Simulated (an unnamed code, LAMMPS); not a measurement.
# Molecular dynamics of glassy 73SiO2-12SrO-7K2O-7P2O5 (mol %) (130 atoms), part 3 of 3

Aim: follow glassy 73SiO2-12SrO-7K2O-7P2O5 (mol %) (130 atoms) for a short time with forces from DFT, then look at structure and electrons in the last frame.

unnamed code; Kohn-Sham DFT, PBE, PAW (set soft_2), plane waves.

The cell: 30 Si, 5 Sr, 6 K, 6 P and 83 O. The quench rate of 50 K/ps is orders of magnitude faster than experiment. The starting topology of bonds comes from the classical model. Only the Γ point is sampled, in a cell whose shortest periodic width is 12 Å.

So far, density (g/cm³): step 5 (distances and neighbours late in the run) 2.61.

### 6. Single point at the last frame

The last frame is solved once more, with the analyses that the dynamics left out.

Contents of input.yaml:

```yaml
crystal:
  lattice:
    - [12.44197, 0.0, 0.0]
    - [0.0, 12.44197, 0.0]
    - [0.0, 0.0, 12.44197]
  atoms:
    - { symbol: Si, position: [0.68384, 0.64831, 0.39098] }
    - { symbol: Si, position: [0.72368, 0.28988, 0.10991] }
    - { symbol: Si, position: [0.05229, 0.19882, 0.87647] }
    - { symbol: Si, position: [0.74895, 0.0974, 0.75021] }
    - { symbol: Si, position: [0.69552, 0.00679, 0.96034] }
    - { symbol: Si, position: [0.58479, 0.87346, 0.384] }
    - { symbol: Si, position: [0.31232, 0.08281, 0.58853] }
    - { symbol: Si, position: [0.67698, 0.58496, 0.96765] }
    - { symbol: Si, position: [0.81778, 0.29381, 0.86616] }
    - { symbol: Si, position: [0.78132, 0.50984, 0.1918] }
    - { symbol: Si, position: [0.06159, 0.26448, 0.44797] }
    - { symbol: Si, position: [0.08949, 0.03895, 0.03418] }
    - { symbol: Si, position: [0.51074, 0.41311, 0.88388] }
    - { symbol: Si, position: [0.19535, 0.8608, 0.40353] }
    - { symbol: Si, position: [0.06374, 0.68147, 0.2859] }
    - { symbol: Si, position: [0.85774, 0.09254, 0.14344] }
    - { symbol: Si, position: [0.89983, 0.65968, 0.47702] }
    - { symbol: Si, position: [0.52012, 0.189, 0.01354] }
    - { symbol: Si, position: [0.55796, 0.80191, 0.98844] }
    - { symbol: Si, position: [0.76653, 0.0513, 0.3739] }
    - { symbol: Si, position: [0.44273, 0.87775, 0.20785] }
    - { symbol: Si, position: [0.12157, 0.36805, 0.05276] }
    - { symbol: Si, position: [0.10824, 0.94547, 0.61972] }
    - { symbol: Si, position: [0.02789, 0.43947, 0.26482] }
    - { symbol: Si, position: [0.19992, 0.28077, 0.66672] }
    - { symbol: Si, position: [0.52849, 0.51767, 0.52785] }
    - { symbol: Si, position: [0.50792, 0.09479, 0.69862] }
    - { symbol: Si, position: [0.21679, 0.10349, 0.35422] }
    - { symbol: Si, position: [0.91839, 0.09739, 0.55019] }
    - { symbol: Si, position: [0.31607, 0.08307, 0.13739] }
    - { symbol: Sr, position: [0.75641, 0.52899, 0.68948] }
    - { symbol: Sr, position: [0.93055, 0.59941, 0.91389] }
    [... 92 atom lines left out ...]
    - { symbol: O, position: [0.05978, 0.85606, 0.70369] }
    - { symbol: O, position: [0.60262, 0.23543, 0.10725] }
    - { symbol: O, position: [0.09099, 0.5525, 0.26276] }
    - { symbol: O, position: [0.23348, 0.99549, 0.63091] }
    - { symbol: O, position: [0.14535, 0.66403, 0.68391] }
    - { symbol: O, position: [0.52992, 0.385, 0.55639] }
kpoints:
  mp_grid: { grid: [1, 1, 1] }
hamiltonian:
  xc: pbe
scf:
  occupations: { method: fermi_dirac, width: 0.025 }
output:
  forces: true
  stress: true
  populations: true
  dos:
    method: { smearing: { sigma: 0.1 } }
    de: 0.1
    projected: { site_lists: { K: [K], O: [O], P: [P], Si: [Si], Sr: [Sr] } }
  eigenvalues: true
  write_density: true
  write_potential: true
  volumetric_format: npy
```

Command:

```sh
dft run input.yaml --threads 4 --pin off --max-ram 8192MiB --backend cpu --events-out ev --progress --plain --runs-dir out
```

Numbers of over 12 decimals in the logs are rounded to 6 here.

Output:

```text
[...]
Crystal: 130 atoms, lattice volume = 1926.050 Å³
Basis set: ecut = 420 eV, 37561 PW (Γ), exchange–correlation on 180×180×180 points (8 copies of the dense FFT grid, shifted against one another)
Bands: 506, of which v1, the nominal top of the filled ones, is band 376 counted from 1 (375 counted from 0)
Symmetry: 1 space group operations
[...]
k-points: 1
[...]
SCF iter   1: F=—  HF=-97780.915926 eV  |F-HF|=—  |Δ(HF+E_count)|=         —  Δρ=2.25e-3  dr2=1.31e-1  ethr=1.77e-3  ⟨swp⟩=7.0  Hψ=2599  notcnv=0  defer=121
[...]
SCF iter   9: F=-97780.905797 eV  HF=-97780.905797 eV  |F-HF|=2.51e-8  |Δ(HF+E_count)|=   2.87e-7  Δρ=1.78e-6  dr2=5.90e-8  ethr=1.33e-11  ⟨swp⟩=35.0  Hψ=5760  notcnv=0
SCF 1 converged in 9 iterations: F = -97780.905797 eV  dr2 = 5.90e-8
[...]
WARN: The input density's exchange-correlation potential varies sharply where the density is thin. Do not read a vacuum level from v_tot or v_xc, or from such a field of the output density. On a cell that repeats whose density bears no net charge and no dipole along the vacuum's axis use v_es (v_loc + v_h of the components); [...]
SCF converged after 9 iterations
Free energy (F): -97780.905797 eV
[...]
Internal energy: -97780.905797 eV  (E = F + TS)
E sigma→0 (E₀):  -97780.905797 eV
Fermi energy:    5.682457 eV
[...]
--- Forces (eV/Å), atoms counted from 1 ---
  atom   1  Si     0.04019071     1.30075432    -2.93413224
  atom   2  Si     0.25011534    -0.29656421     0.15475594
  atom   3  Si     0.72782093     1.65711578    -0.79288115
  atom   4  Si    -0.48839556     1.72894383    -1.68959294
  atom   5  Si    -0.79621405     1.48285505     0.71382534
  atom   6  Si     1.12981548     0.31219667     0.80002835
  atom   7  Si     0.64819565     3.59650997    -1.21374175
  atom   8  Si    -0.10031114    -0.84687445     1.20608566
  atom   9  Si    -0.21266670     1.00580199    -0.64642075
  atom  10  Si     0.78690814    -0.42188286    -1.71519492
  atom  11  Si     0.61942903     0.60994177    -0.36275916
  atom  12  Si    -0.77639378    -0.16446257     0.93719705
  atom  13  Si    -0.02788442    -1.15372995    -1.10545902
  atom  14  Si     0.84337450     2.69745371     1.71475025
[...]
atom 129  O     -1.27480850     1.14629260    -0.16793594
  atom 130  O     -0.01641258    -0.39101872    -0.21458526
  max |Σ_I F_I| component: 6.91e-5 eV/Å
--- Stress (GPa, compression-positive) ---
       -0.331468      -0.197193       0.427442
       -0.197193      -0.503470       0.831015
        0.427441       0.831016      -0.103625
  P = ⅓ Tr σ = -0.3129 GPa (-3.129 kbar)
--- Band table (eV) ---
[...]
--- Löwdin populations: 130 sites ---
  site symbol       q [e]
     0     Si      2.2365
     1     Si      2.2473
     2     Si      2.2489
[...]
129      O      6.7747
  spilling = 0.013633 (of n_electrons = 752.000000)
```

Elapsed: 52 s, on 4 threads of Arm Neoverse V1, shared host; peak memory 2.9 GiB; 3.4 min of CPU time.

The program notes that the exchange-correlation potential is rough where the density is thin.

The run gave:

```yaml
free_energy: -97780.9058 eV
free_energy_per_atom: -752.1608 eV/atom
scf_cycles: 9
pressure: -0.3129 GPa
r_m_s_force_component: 0.8999 eV/Å
longest_force: 4.727 eV/Å
fermi_energy: 5.682 eV
spacing_of_highest_filled_and_lowest_empty_level: 2.912 eV
spilling_of_the_projection: 0.01363
```

Length of the force by element:

| element | coordination | atoms | mean length of the force (eV/Å) | spread | least | most |
| --- | --- | --- | --- | --- | --- | --- |
| K | all | 6 | 0.379 | 0.188 | 0.165 | 0.686 |
| O | all | 83 | 1.14 | 0.691 | 0.229 | 4.73 |
| P | all | 6 | 2.29 | 0.610 | 1.49 | 3.21 |
| Si | all | 30 | 1.88 | 0.837 | 0.418 | 3.85 |
| Sr | all | 5 | 0.879 | 0.578 | 0.352 | 1.97 |

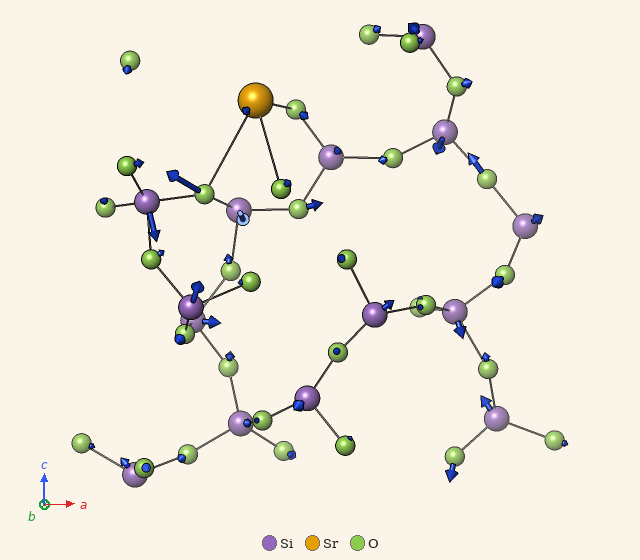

Forces as arrows; the longest in the cell is 4.73 eV/Å. Drawn is a slice 4 Å thick, seen along the normal of the ac plane. Bonds to atoms that aren't drawn are left out.

Löwdin charges by element (they lack the spilled electrons, 0.079 e an atom on average):

```csv
element,coordination,atoms,mean charge (e),spread,least,most
K,all,6,0.856,0.0145,0.835,0.875
O,all,83,-0.828,0.0781,-1.05,-0.747
P,all,6,2.12,0.0261,2.09,2.17
Si,all,30,1.74,0.0457,1.64,1.80
Sr,all,5,1.80,0.0181,1.78,1.83
```

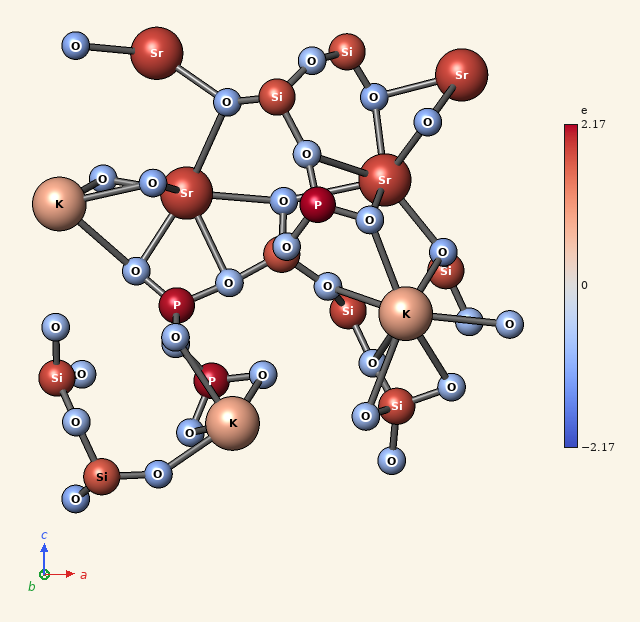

Atoms coloured by Löwdin charge. Drawn is a slice 4 Å thick, seen along the normal of the ac plane.

Density of states as counts of states in windows of 1 eV (from the Fermi level), total and the larger projections:

```csv
from (eV),to (eV),total,O p,Si p
-10,-9,31.5,23.3,5.0
-9,-8,34.2,26.1,6.0
-8,-7,33.9,25.8,2.6
-7,-6,71.3,60.7,4.3
-6,-5,87.4,78.8,3.0
-5,-4,87.2,81.5,1.8
-4,-3,59.7,56.5,0.8
-3,-2,33.6,31.7,0.7
-2,-1,5.1,4.8,0.1
-1,1,0.0,0.0,0.0
1,2,2.0,0.1,0.1
2,3,11.3,1.0,1.4
3,4,23.2,2.0,3.7
4,5,50.1,4.4,12.4
```

Between -26 and -10 eV lie 286 more states.

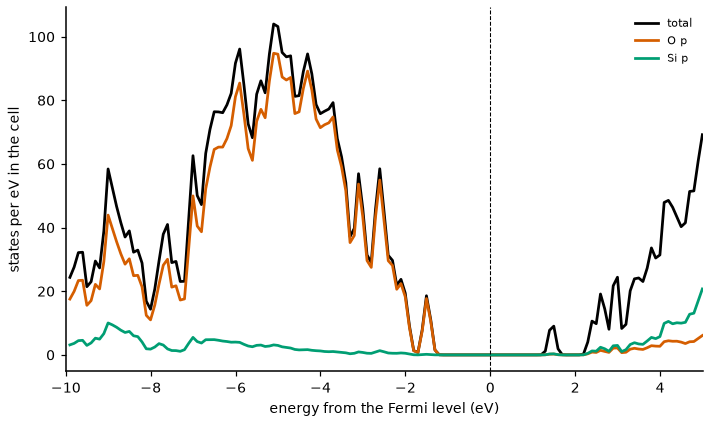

Total and projected density of states, with the broadening of the input.

The levels nearest the highest filled one (over half full), pooled over k-points and spins:

| level less the highest filled one (eV) | occupation |
| --- | --- |
| -0.805 | 2 |
| -0.652 | 2 |
| -0.622 | 2 |
| -0.502 | 2 |
| -0.0699 | 2 |
| 0 | 2 |
| 2.91 | 0 |
| 3.86 | 0 |
| 4.07 | 0 |
| 4.10 | 0 |
| 4.35 | 0 |
| 4.43 | 0 |

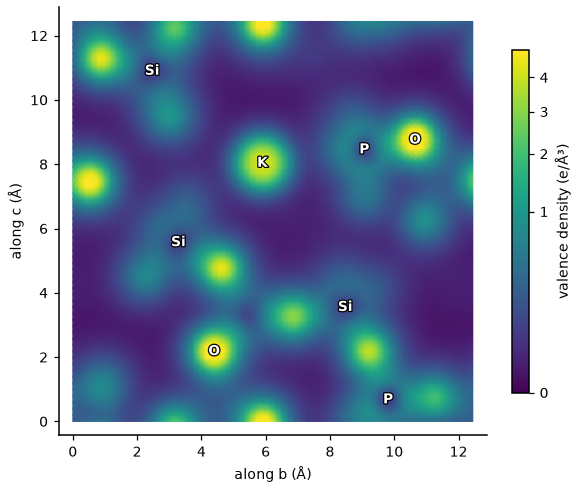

Valence density in the bc plane at fractional x = 0.051, with atoms of Si and K and P and O within 0.2 Å of it. It is the smooth field of the valence electrons, not physical close to the nuclei. The colour scale is stretched toward low values.

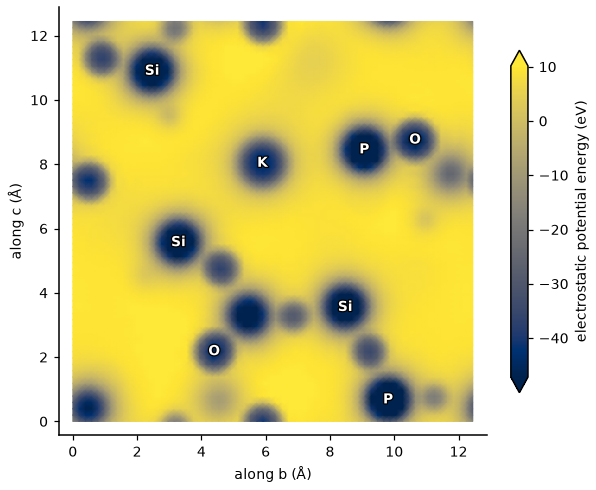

Electrostatic potential energy in the bc plane at fractional x = 0.051, with atoms of Si and K and P and O within 0.2 Å of it. With pseudopotentials it is smooth inside the atoms' cores, unlike the true potential.

Mean Löwdin charges: K +0.86, O -0.83, P +2.12, Si +1.74, Sr +1.80 e (they miss 1.4 % of the electrons, so they add up to more than the cell's charge).

Local excerpt of 12 atoms (numbers count through the whole input) about O128, which bears the longest force; x, y, z are measured from there.

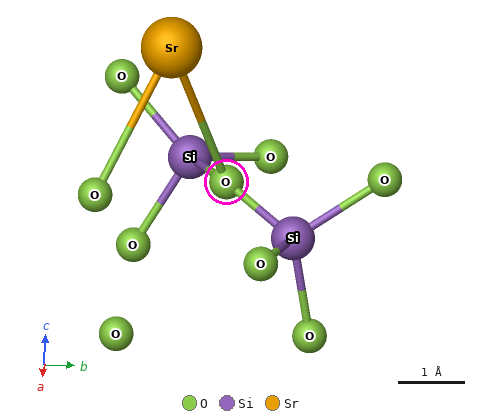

The atoms of the table, within 3.0 Å (arrows a, b, c point along x, y, z); some may hide others; the central atom is ringed.

| atom | x | y | z | distance (Å) | bonds | Löwdin charge (e) | Fx | Fy | Fz (eV/Å) |
| --- | --- | --- | --- | --- | --- | --- | --- | --- | --- |
| O128 | 0.00 | 0.00 | 0.00 | 0.00 | 3 | -0.80 | -3.33 | -2.60 | 2.12 |
| Si7 | 0.98 | 1.09 | -0.53 | 1.56 | 4 | 1.74 | 0.65 | 3.60 | -1.21 |
| Si23 | -1.56 | -0.62 | -0.14 | 1.68 | 4 | 1.77 | 0.68 | -0.38 | -2.87 |
| O102 | 0.75 | 2.45 | 0.42 | 2.59 | 2 | -0.77 | 0.68 | -1.73 | -1.46 |
| O64 | -1.50 | -1.43 | -1.58 | 2.61 | 2 | -0.79 | 0.63 | -0.04 | 0.42 |
| O106 | 2.52 | 0.66 | -0.46 | 2.65 | 3 | -0.79 | 1.62 | 0.16 | 0.39 |
| O90 | -2.56 | 0.59 | -0.39 | 2.66 | 2 | -0.79 | -0.05 | 0.58 | 0.37 |
| O109 | 0.79 | 1.40 | -2.15 | 2.68 | 3 | -0.81 | -0.15 | 0.43 | 0.91 |
| O115 | 1.87 | -1.95 | 0.30 | 2.72 | 3 | -0.93 | 0.51 | 0.51 | 0.36 |
| O105 | 1.10 | -1.55 | -2.18 | 2.89 | 2 | -0.76 | -0.47 | -0.03 | -0.03 |
| O125 | -2.16 | -1.73 | 0.91 | 2.92 | 2 | -0.75 | 0.97 | 0.31 | 0.19 |
| Sr35 | 1.28 | -0.90 | 2.54 | 2.98 | 4 | 1.83 | -0.43 | 0.58 | -0.57 |

The column of bonds counts only the pairs O-Si within 2.12 Å, O-K within 3.58 Å, O-P within 2.08 Å, O-Sr within 3.05 Å; other neighbours, such as metal atoms beside each other in a compound, aren't counted, and periodic images can show an atom twice.

### 7. Results

```
mean temperature, second half                    : 334.1 K
temperature swing, second half                   : 15.45 K
free energy per atom                             : -752.1608 eV/atom
pressure                                         : -0.3129 GPa
r.m.s. force component                           : 0.8999 eV/Å
gap (highest filled to lowest empty level) : 2.912 eV
wall time of the 3 DFT runs                      : 46 min
```

**Reading.** Over the second half of 130 fs the temperature averages 334 K with swings of 15 K r.m.s. The run spans 0.13 ps, too short for its means to be equilibrium values. 74 % of the oxygens bridge two formers (Si and P) and 26 % are non-bridging. The highest filled and lowest empty levels differ by 2.91 eV (at Γ alone); a semilocal functional tends to put such gaps too low. In a disordered cell it changes from sample to sample, and tail or defect levels can set it.

Caveats: The pressure of a single frame lacks the kinetic term, about 0.31 GPa here.

[Logs are printed without paths, hosts, clocks, repeated set-up lines and the standing remarks that a program may print on its own settings, such as how far it seeks lower states.]

[Hosts, paths, dates, database ids (printed as entryN), source tags and the programs' standing remarks are cut or masked in the printed files.]
